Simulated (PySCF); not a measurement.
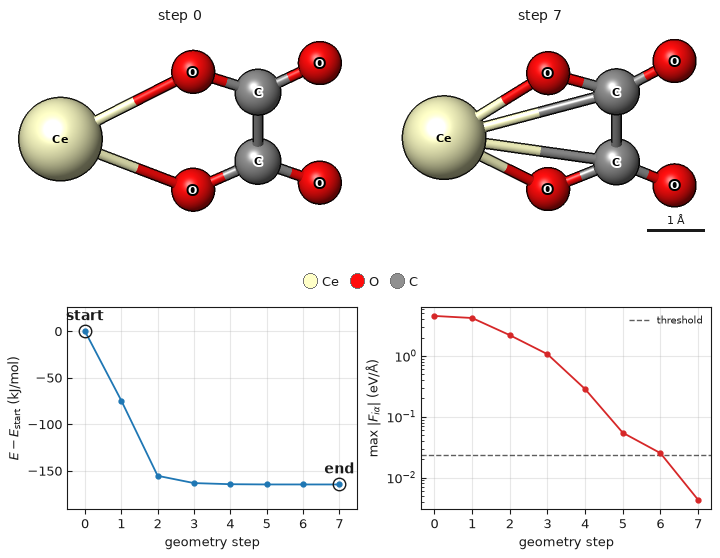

First and last geometry of a relaxation of CeC2O4, with the history of the run. A ball-and-stick model, seen from a free direction.

Computed with RKS PBE0, Ce lcecp-0-SVP with ECP48, O def2-SVP, C def2-SVP; non-relativistic Hamiltonian with scalar-relativistic core potentials; density fitting in PySCF. Set-up: symmetry kept (C2v).

Question: Read the history and describe the run.

Answer: It converged. The energy falls by 164.5 kJ/mol in 7 geometry steps. The largest force component goes from 4.5 to 0.0043 eV/Å. The Ce atom moves most after the best rigid fit: 0.42 Å. By element the largest moves are Ce 0.42 Å, O 0.11 Å, C 0.03 Å. Near-neighbour distances that change, for instance: Ce–O 2.707 → 2.265 Å, C–Ce 3.594 → 3.162 Å, C–O 1.275 → 1.319 Å, C–O 1.239 → 1.201 Å. Among the angles between lasting bonds that change: O–Ce–O 58.8° → 70.6°, Ce–O–C 125.0° → 121.6°, C–C–O 117.4° → 120.7°.

Timing: the PySCF run behind this (7 atoms in its input) took 39 s on 2 threads of Arm Neoverse V2. The host was shared, so the time is rough.
